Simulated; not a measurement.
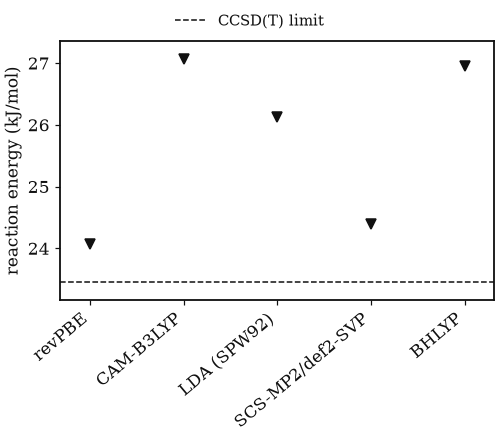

Electronic reaction energy of C₂H₈OSi (CCO[SiH3]) + CH₄Ge ([CH3][GeH]) [singlet] → C₂H₆Ge (C[CH2][GeH]) [singlet] + CH₆OSi (CO[SiH3]) (SMILES in brackets) at several levels (functionals in def2-TZVPP unless a basis is named), isolated molecules at PBE0-D4 triple-zeta geometries, minima by their frequencies, no zero-point or thermal terms. The line is frozen-core CCSD(T) at the basis limit (MP2 extrapolated from triple and quadruple zeta, plus CCSD(T) less MP2 in a smaller set). The distance of SCS-MP2/def2-SVP to the limit includes basis error.

**What do zero-point energy and temperature add?**

Zero-point change 1.5 kJ/mol; at 298.15 K and 1 bar the CCSD(T) limit plus thermal terms gives an enthalpy of reaction of 25.0 and a free energy of 24.7 kJ/mol (harmonic PBE0-D4 modes, ideal gas).

**What range do the values span, the line included?**

From 23.5 kJ/mol (CCSD(T) limit) to 27.1 kJ/mol (CAM-B3LYP).

Caveats: no scalar relativity up to krypton; outer-core shells are correlated without core-valence functions, which makes the correlated values less sure; one conformer of each flexible molecule.
